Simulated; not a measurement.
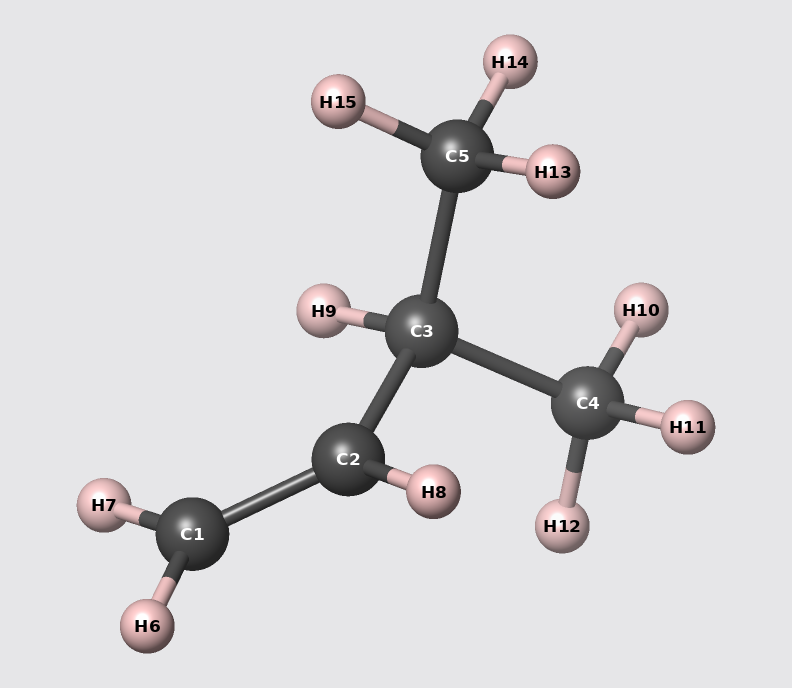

Atoms carry their numbers in the input. The geometry was computed by an optimisation with PBE0-D4/def2-TZVP. No frequency run is at hand to confirm it as a minimum.

List the bonds and their lengths.

```tsv
bond	length (Å)	order
C1–C2	1.325	double
C1–H6	1.084	single
C1–H7	1.086	single
C2–C3	1.496	single
C2–H8	1.091	single
C3–C4	1.526	single
C3–C5	1.526	single
C3–H9	1.096	single
C4–H10	1.093	single
C4–H11	1.094	single
C4–H12	1.092	single
C5–H13	1.094	single
C5–H14	1.093	single
C5–H15	1.092	single
```

Timing: the PBE0-D4/def2-TZVP relaxation behind this took 36 s of wall time on one NVIDIA H100 GPU, with 2 threads of AMD EPYC 7R13. Shared host and GPU; development build.
